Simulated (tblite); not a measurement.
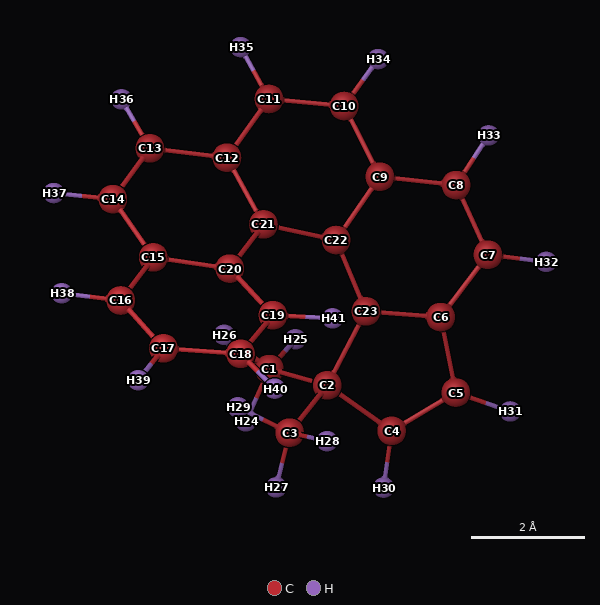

Fig. 1: The input geometry (ball-and-stick view, seen at a tilt; atoms are numbered from 1 in the order of the input). Bond lengths as drawn: C–C 1.33 to 1.54 Å and C–H 1.08 to 1.09 Å.

**Frequency calculation of C$_{23}$H$_{18}$**

- system: C$_{23}$H$_{18}$, SMILES CC1(C)C=Cc2ccc3ccc4ccc5ccccc5c4c3c21
- method: GFN2-xTB harmonic vibrations, gas phase (tblite 0.8.0)

The input:
```
{"job": {"kind": "ir", "xc": "GFN2-xTB", "basis": "xTB"}, "charge": 0, "multiplicity": 1}
C     -2.123588    -0.497877     1.414736
C     -1.940659    -0.875032    -0.064021
C     -1.277303    -2.251543    -0.137320
C     -3.277614    -0.991145    -0.752447
C     -3.434503    -0.058303    -1.690797
C     -2.288193     0.825563    -1.665890
C     -2.177677     2.083482    -2.265880
C     -1.213635     2.934014    -1.797775
C     -0.281067     2.506290    -0.834978
C      0.535831     3.455801    -0.165611
C      1.318456     3.086487     0.879174
C      1.559204     1.711355     1.130563
C      2.498830     1.298957     2.111337
C      2.892418     0.003998     2.203047
C      2.502464    -0.926676     1.204587
C      3.118660    -2.184621     1.092841
C      2.883295    -2.987803     0.007544
C      2.036721    -2.547651    -1.014617
C      1.371443    -1.354450    -0.895415
C      1.540601    -0.540238     0.238727
C      0.918954     0.743663     0.338654
C     -0.222749     1.136768    -0.443743
C     -1.332480     0.331841    -0.773596
H     -2.679006    -1.277146     1.931283
H     -2.666557     0.440201     1.507389
H     -1.151777    -0.387813     1.891104
H     -1.972551    -2.992240     0.255049
H     -1.046104    -2.518068    -1.164462
H     -0.373066    -2.291033     0.459130
H     -3.971406    -1.769773    -0.491570
H     -4.282025     0.084347    -2.337802
H     -2.907878     2.404420    -2.994351
H     -1.188124     3.965330    -2.119717
H      0.454968     4.492981    -0.458550
H      1.845100     3.821839     1.469918
H      2.898494     2.047779     2.780002
H      3.580861    -0.315815     2.971630
H      3.819034    -2.487918     1.858267
H      3.380612    -3.942487    -0.081746
H      1.908290    -3.153887    -1.899628
H      0.733655    -1.002103    -1.692155
```

The first line tells a small driver script what to run in tblite; the rest is the geometry in Å.

Run as:
```bash
OMP_NUM_THREADS=1 python <driver script> task.json out
```

Output:
```
mode    cm-1     km/mol
  1      25.5      0.16
  2      70.9      0.09
  3      77.3      0.14
  4      98.2      0.01
  5     115.8      0.41
  6     154.7      0.09
  7     173.4      0.18
  8     211.5      0.44
  9     222.5      0.33
 10     240.0      0.11
 11     253.8      1.02
 12     278.0      0.25
 13     302.4      0.68
 14     315.9      0.06
 15     332.1      0.57
 16     338.7      0.14
 17     377.4      0.64
 18     403.9      0.26
 19     416.3      0.88
 20     432.5      0.11
 21     448.4      0.76
 22     460.1      0.47
 23     483.0      0.69
 24     509.2      2.61
 25     517.1      0.42
 26     521.3      0.18
 27     552.8      2.00
 28     567.0      1.07
 29     590.1      1.20
 30     598.1      2.31
 31     634.5      3.02
 32     654.6      0.47
 33     671.6      0.41
 34     683.3      0.78
 35     715.7      3.52
 36     725.3      1.68
 37     741.3      0.34
 38     752.4      3.28
 39     767.5      7.80
 40     794.6      2.42
 41     810.6      6.27
 42     823.3      3.46
 43     829.6      2.66
 44     847.5     42.09
 45     873.0      1.02
 46     879.8      1.63
 47     883.0      0.51
 48     897.8      0.37
 49     905.8      0.31
 50     907.8      1.21
 51     910.4      0.44
 52     920.7      0.41
 53     936.5      0.69
 54     940.9      0.91
 55     966.2      1.16
 56     980.3      4.32
 57    1015.0      0.79
 58    1022.9      1.61
 59    1057.5      0.50
 60    1087.7      0.95
 61    1092.6      1.81
 62    1112.7      1.85
 63    1148.4      1.00
 64    1160.4      3.90
 65    1163.5      0.35
 66    1168.5      0.61
 67    1180.6      0.20
 68    1183.0      0.89
 69    1212.1      2.82
 70    1219.9      4.03
 71    1226.6      1.40
 72    1234.6      0.66
 73    1244.1      1.14
 74    1261.6      1.48
 75    1275.9      1.01
 76    1322.5      0.74
 77    1339.2      0.98
 78    1351.9      2.32
 79    1365.5      2.47
 80    1386.1      0.65
 81    1388.4      0.53
 82    1394.5      1.69
 83    1397.5      3.16
 84    1410.6      0.16
 85    1420.4      1.41
 86    1430.4      0.61
 87    1478.6      0.38
 88    1489.8      1.50
 89    1490.4      1.94
 90    1491.8      1.51
 91    1503.5      8.92
 92    1506.0      3.72
 93    1522.6      1.08
 94    1547.6      0.44
 95    1556.2      2.72
 96    1578.9      0.62
 97    1602.2      0.11
 98    1607.0      0.24
 99    1634.0      3.18
100    3016.4     23.94
101    3028.2     21.40
102    3032.0     33.26
103    3037.1     17.14
104    3053.3     19.64
105    3066.9      2.23
106    3068.3      8.06
107    3070.3     16.77
108    3071.4      1.69
109    3074.4     18.66
110    3076.4     19.60
111    3081.6     18.06
112    3083.3    109.86
113    3084.5    119.42
114    3086.2     75.66
115    3092.4     38.80
116    3118.3     24.22
117    3135.0     73.08
```

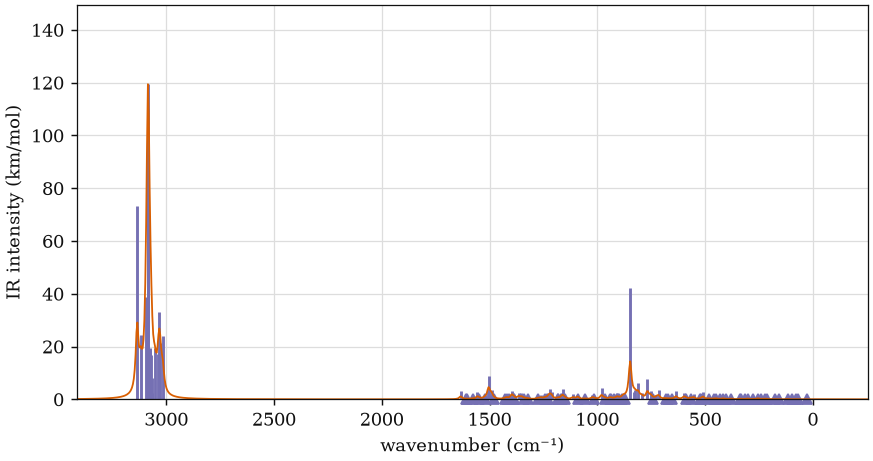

Fig. 2: Harmonic infrared spectrum, unscaled: sticks (degenerate modes added up, dark ones marked on the axis) with a Lorentzian envelope of 16 cm⁻¹ full width, scaled to the tallest stick. 117 modes from 26 to 3135 cm⁻¹, none imaginary. The strongest line is at 3084 cm⁻¹ (119 km/mol).

Key numbers:

- outcome: converged
- total energy: −1589.7458 eV
- zero-point energy: 206.0030 kcal/mol
- hardware: 1 CPU thread, shared host
- wall time: 6 s
- peak memory: 0.18 GiB

Hardware: one thread of Arm Neoverse V1. The machine was shared with other jobs.
